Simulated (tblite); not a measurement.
C$_{4}$H$_{10}$B$_{2}$OS: geometry relaxation (part 1 of 2)

System: C$_{4}$H$_{10}$B$_{2}$OS.
Method: GFN2-xTB geometry optimisation, gas phase (tblite 0.8.0).

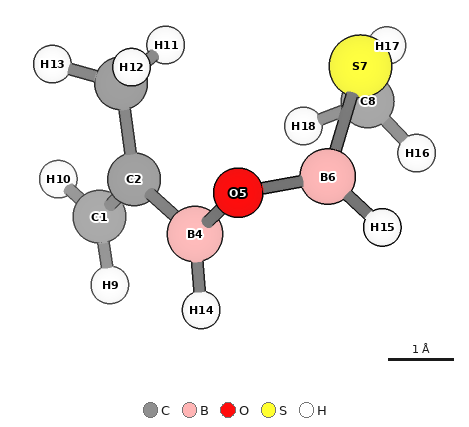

**Figure 1.** The starting structure (ball-and-stick view, seen at an oblique angle; atoms are numbered from 1 in the order of the input). Bond lengths as drawn: B–C 1.58 Å, B–H 1.17 to 1.18 Å, B–O 1.46 to 1.48 Å, B–S 1.89 Å, C–C 1.33 to 1.51 Å, C–H 1.08 to 1.13 Å and C–S 1.82 Å.

**The input**
```
{"job": {"kind": "relax", "xc": "GFN2-xTB", "basis": "xTB"}, "charge": 0, "multiplicity": 1}
C     -1.523100     1.209400    -1.329700
C     -1.319800     0.342400    -0.346800
C     -1.529800     0.748200     1.096000
B     -0.752700    -1.091600    -0.679900
O     -0.448600    -2.054500     0.405400
B      0.998900    -2.000800     0.589100
S      1.753800    -0.904200     1.935400
C      2.365300     0.363300     0.784000
H     -1.348100     0.942200    -2.365900
H     -1.894900     2.213800    -1.111500
H     -0.662500     1.319800     1.456300
H     -1.694600    -0.136000     1.748100
H     -2.448100     1.393900     1.185200
H     -0.666800    -1.449400    -1.801900
H      1.692100    -2.768500     0.032300
H      3.078900    -0.089100     0.078400
H      2.875900     1.158000     1.357800
H      1.515400     0.809300     0.221400
```

The first line tells a small driver script what to run in tblite; the rest is the geometry in Å.

Run on 1 CPU thread, shared host.

Launched with:
```bash
OMP_NUM_THREADS=1 python <driver script> task.json out
```

**What the program printed**
```
step      E/eV     max force
  0    -638.02410    4.412
  1    -638.46215    2.919
  2    -638.61921    3.287
  3    -638.72594    1.000
  4    -638.76375    0.702
  5    -638.80080    0.487
  6    -638.81588    0.376
  7    -638.84625    0.387
  8    -638.86488    0.421
  9    -638.88155    0.341
 10    -638.89620    0.327
 11    -638.91482    0.337
 12    -638.93420    0.424
 13    -638.95434    0.425
 14    -638.97595    0.395
 15    -639.00251    0.343
 16    -639.03002    0.384
 17    -639.05519    0.459
 18    -639.07623    0.522
 19    -639.09756    0.561
 20    -639.12758    0.513
 21    -639.19117    0.570
 22    -639.23808    0.659
 23    -639.28772    0.749
 24    -639.35539    0.554
 25    -639.41766    0.721
 26    -639.51077    0.743
 27    -639.58146    0.600
 28    -639.66929    1.078
 29    -639.70472    0.725
 30    -639.74840    0.855
 31    -639.78345    0.622
 32    -639.80820    0.388
 33    -639.82548    0.293
 34    -639.86225    0.335
 35    -639.89365    0.445
 36    -639.92477    0.494
 37    -639.95195    0.418
 38    -639.97694    0.415
 39    -639.99986    0.393
 40    -640.01498    0.388
 41    -640.02509    0.248
 42    -640.03201    0.242
 43    -640.03828    0.179
 44    -640.04229    0.178
 45    -640.04633    0.169
 46    -640.04983    0.134
 47    -640.05401    0.173
 48    -640.05826    0.140
 49    -640.06190    0.135
 50    -640.06473    0.130
 51    -640.06750    0.121
 52    -640.07030    0.105
 53    -640.07252    0.102
 54    -640.07386    0.070
 55    -640.07481    0.078
 56    -640.07588    0.085
 57    -640.07722    0.079
 58    -640.07879    0.102
 59    -640.08062    0.136
 60    -640.08297    0.173
 61    -640.08601    0.175
 62    -640.08922    0.122
 63    -640.09156    0.104
 64    -640.09312    0.087
 65    -640.09443    0.089
 66    -640.09574    0.089
 67    -640.09718    0.094
 68    -640.09885    0.125
 69    -640.10082    0.112
 70    -640.10295    0.112
 71    -640.10467    0.103
 72    -640.10601    0.102
 73    -640.10730    0.097
 74    -640.10866    0.092
 75    -640.10972    0.074
 76    -640.11044    0.055
 77    -640.11090    0.044
 78    -640.11125    0.040
 79    -640.11157    0.034
 80    -640.11186    0.048
 81    -640.11217    0.047
 82    -640.11250    0.036
 83    -640.11282    0.043
 84    -640.11304    0.028
 85    -640.11321    0.031
 86    -640.11341    0.033
 87    -640.11366    0.043
 88    -640.11398    0.048
 89    -640.11434    0.039
 90    -640.11474    0.045
 91    -640.11526    0.062
 92    -640.11596    0.081
 93    -640.11674    0.087
 94    -640.11738    0.071
 95    -640.11779    0.047
 96    -640.11810    0.052
 97    -640.11847    0.068
 98    -640.11884    0.052
 99    -640.11910    0.041
100    -640.11923    0.029
101    -640.11932    0.027
102    -640.11943    0.023
103    -640.11953    0.023
104    -640.11960    0.021
105    -640.11966    0.017
106    -640.11973    0.019
107    -640.11980    0.019
108    -640.11985    0.013
109    -640.11988    0.011
110    -640.11989    0.006
```

**Trajectory as extended XYZ (Å, eV, eV/Å), 12 of the 111 frames kept, from step=0 to step=110**
```
18
Properties=species:S:1:pos:R:3:forces:R:3 step=0 energy=-638.02410
C    -1.5231    1.2094   -1.3297   -0.2990   0.6300  -0.3630
C    -1.3198    0.3424   -0.3468    0.4800  -0.9690   0.7310
C    -1.5298    0.7482    1.0960   -0.9620   0.1540   0.2650
B    -0.7527   -1.0916   -0.6799   -0.4240  -1.2130   1.5600
O    -0.4486   -2.0545    0.4054    3.3130   2.4000  -1.6530
B     0.9989   -2.0008    0.5891   -2.9010  -0.5640   0.5350
S     1.7538   -0.9042    1.9354   -0.4790  -0.2770  -0.3550
C     2.3653    0.3633    0.7840    0.1750   0.6120  -0.6110
H    -1.3481    0.9422   -2.3659   -0.0860   0.1770   0.2270
H    -1.8949    2.2138   -1.1115    0.1650  -0.3100  -0.2680
H    -0.6625    1.3198    1.4563   -0.3350  -0.2640  -0.0200
H    -1.6946   -0.1360    1.7481    0.3130   0.5720  -0.4900
H    -2.4481    1.3939    1.1852    0.9220  -0.4680  -0.0680
H    -0.6668   -1.4494   -1.8019    0.1710  -0.0480   0.2140
H     1.6921   -2.7685    0.0323   -0.0090   0.2370  -0.1160
H     3.0789   -0.0891    0.0784   -0.2630   0.1900   0.2420
H     2.8759    1.1580    1.3578   -0.3250  -0.5500  -0.1890
H     1.5154    0.8093    0.2214    0.5440  -0.3080   0.3580
18
Properties=species:S:1:pos:R:3:forces:R:3 step=10 energy=-638.89620
C    -1.5655    1.2134   -1.3257   -0.0370  -0.0520   0.0880
C    -1.4128    0.3193   -0.3416    0.1800   0.0270  -0.0650
C    -1.5692    0.7392    1.1033   -0.0250  -0.0430  -0.1770
B    -0.8163   -1.0845   -0.6938   -0.0460   0.1280  -0.1090
O    -0.1874   -1.7526    0.2876    0.1010  -0.0710  -0.1150
B     1.0295   -2.0444    0.6492    0.1190   0.0420  -0.0050
S     1.7258   -0.8935    1.9733    0.1910  -0.1780  -0.1970
C     2.3527    0.3335    0.7599    0.0240   0.0060   0.0990
H    -1.3767    0.9361   -2.3524   -0.1570   0.1060   0.0790
H    -1.8567    2.2356   -1.1290    0.0410  -0.0180  -0.0860
H    -0.6869    1.2844    1.4543   -0.0960  -0.0950  -0.1540
H    -1.6812   -0.1301    1.7494   -0.1060   0.0950  -0.0650
H    -2.4270    1.4019    1.1913   -0.0280  -0.0350   0.1670
H    -0.7090   -1.4822   -1.8109   -0.1090   0.0930   0.1380
H     1.7255   -2.8250    0.0844   -0.0470   0.0470   0.2920
H     3.0714   -0.1054    0.0716   -0.0530  -0.1150   0.1010
H     2.8396    1.0737    1.3805    0.0880   0.1620  -0.0470
H     1.5353    0.7869    0.2023   -0.0410  -0.1000   0.0570
18
Properties=species:S:1:pos:R:3:forces:R:3 step=20 energy=-639.12758
C    -1.6420    1.2514   -1.3478   -0.2040  -0.0430   0.1220
C    -1.5076    0.3425   -0.3678    0.4230   0.1470  -0.0760
C    -1.6312    0.7347    1.0912   -0.0110  -0.0620  -0.3020
B    -0.7832   -0.9965   -0.7652   -0.0610   0.0880  -0.2160
O     0.1469   -1.5747   -0.0022    0.0550  -0.0290   0.1730
B     1.1353   -2.0392    0.7032    0.2420   0.1530  -0.0100
S     1.9686   -0.9786    2.0278   -0.1300  -0.1170  -0.2920
C     2.3972    0.3122    0.8104    0.0360   0.1110  -0.0580
H    -1.5494    0.9898   -2.4004    0.0360   0.0550   0.4180
H    -1.8650    2.2968   -1.1394   -0.0500  -0.2910  -0.0480
H    -0.7014    1.2331    1.3952   -0.2970  -0.1540   0.1060
H    -1.7764   -0.1676    1.6929    0.0660   0.3080  -0.0060
H    -2.4698    1.4208    1.2464    0.2220  -0.1240  -0.0050
H    -0.9137   -1.4330   -1.8564    0.0100   0.0480  -0.0890
H     1.7053   -3.0384    0.4396   -0.3490  -0.2450   0.2850
H     3.0918   -0.1460    0.1128    0.0130   0.1400  -0.1250
H     2.8809    1.1398    1.3123    0.0190   0.0070   0.1800
H     1.5048    0.6592    0.3010   -0.0180   0.0080  -0.0570
18
Properties=species:S:1:pos:R:3:forces:R:3 step=30 energy=-639.74840
C    -1.6865    1.2364   -1.2989   -0.2270   0.0820   0.0210
C    -1.2907    0.3681   -0.3632   -0.1550   0.1710  -0.1000
C    -1.5614    0.7196    1.0817   -0.0350  -0.0210  -0.0990
B    -0.5819   -0.9432   -0.8777   -0.0510   0.0310  -0.0150
O     0.3138   -1.6190   -0.1994    0.3650  -0.5040   0.5860
B     1.0908   -2.1454    0.7286   -0.2350   0.1370  -0.0660
S     2.2317   -1.1338    1.7120    0.1620  -0.1670   0.0030
C     2.4480    0.4142    0.7624    0.0610  -0.1150  -0.1930
H    -1.5640    1.0334   -2.3525    0.0390   0.0520   0.1110
H    -2.1804    2.1747   -1.0511    0.1960  -0.1940  -0.0710
H    -0.7135    1.2193    1.5717   -0.1780  -0.2260  -0.2220
H    -1.8172   -0.1724    1.6571    0.0900   0.1140  -0.0440
H    -2.4125    1.4041    1.0801    0.1140  -0.0330   0.3130
H    -0.8693   -1.3395   -1.9504    0.1770   0.0910  -0.1900
H     1.0516   -3.3015    1.0384   -0.1830   0.5310  -0.0590
H     3.1522    0.1718   -0.0286    0.0580   0.1740  -0.0430
H     2.8666    1.1737    1.4169   -0.0740  -0.1280   0.0090
H     1.5140    0.7457    0.3265   -0.1260   0.0040   0.0600
18
Properties=species:S:1:pos:R:3:forces:R:3 step=40 energy=-640.01498
C    -1.7374    1.2208   -1.3196   -0.1480   0.2220  -0.0300
C    -1.3576    0.3364   -0.3984   -0.0570   0.2390  -0.0380
C    -1.5673    0.6540    1.0644    0.0240  -0.0830  -0.0500
B    -0.5316   -0.9076   -0.8925    0.0520   0.0700   0.0830
O     0.2191   -1.6137   -0.0887    0.0320   0.0740   0.2150
B     0.9723   -2.0880    0.8570   -0.0880  -0.3600   0.1150
S     2.4879   -1.2843    1.4239    0.0520  -0.0030   0.0490
C     2.4726    0.3895    0.6809    0.0670   0.0350  -0.0020
H    -1.5494    1.0872   -2.3733   -0.0490  -0.1070   0.0860
H    -2.2414    2.1387   -1.0551   -0.0170   0.0430   0.0060
H    -0.6441    1.0865    1.4558   -0.0290  -0.0880   0.1030
H    -1.7942   -0.2471    1.6323    0.0650  -0.0010  -0.0120
H    -2.3645    1.3817    1.2383    0.0920  -0.1170  -0.2080
H    -0.5246   -1.1758   -2.0346    0.0150  -0.0480  -0.1580
H     0.7099   -3.1151    1.3912    0.0970   0.2250  -0.0970
H     3.1757    0.4318   -0.1520   -0.1320  -0.0470   0.1190
H     2.7953    1.0645    1.4718   -0.0190  -0.0060  -0.1290
H     1.4704    0.6468    0.3521    0.0430  -0.0500  -0.0530
18
Properties=species:S:1:pos:R:3:forces:R:3 step=50 energy=-640.06473
C    -1.7766    1.2664   -1.3233    0.0010  -0.0430  -0.0190
C    -1.3437    0.3877   -0.4200    0.0330  -0.0170  -0.0650
C    -1.5483    0.6337    1.0496    0.0070   0.0170  -0.0440
B    -0.4970   -0.8610   -0.8705    0.0500   0.0290  -0.0470
O     0.1954   -1.5507    0.0013   -0.0080   0.0260   0.0190
B     0.9669   -2.0795    0.9002   -0.0280  -0.1050   0.0090
S     2.5212   -1.3082    1.4153    0.0160   0.0320   0.0750
C     2.4693    0.3600    0.6670   -0.0160   0.0290  -0.0020
H    -1.6241    1.0978   -2.3746    0.0190   0.0070  -0.0580
H    -2.2833    2.1834   -1.0675   -0.0670  -0.0050   0.0870
H    -0.6312    1.0311    1.4875   -0.0490   0.0350   0.0370
H    -1.7773   -0.2957    1.5695   -0.0490   0.0320  -0.0270
H    -2.3523    1.3497    1.2008    0.0160   0.0160   0.1280
H    -0.4301   -1.1701   -2.0073    0.0150   0.0150  -0.0200
H     0.7042   -3.1002    1.4190    0.0220   0.0110   0.0140
H     3.1670    0.4027   -0.1632   -0.0170  -0.0160  -0.0200
H     2.7673    1.0660    1.4347    0.0710   0.0000   0.0320
H     1.4638    0.5932    0.3351   -0.0160  -0.0640  -0.0990
```

Timing: the GFN2-xTB geometry optimisation behind this (18 atoms in its input) needed 0.85 s of wall time on one thread of Arm Neoverse V1, with a peak memory of 0.18 GiB. The machine was shared with other jobs, which can slow a run.
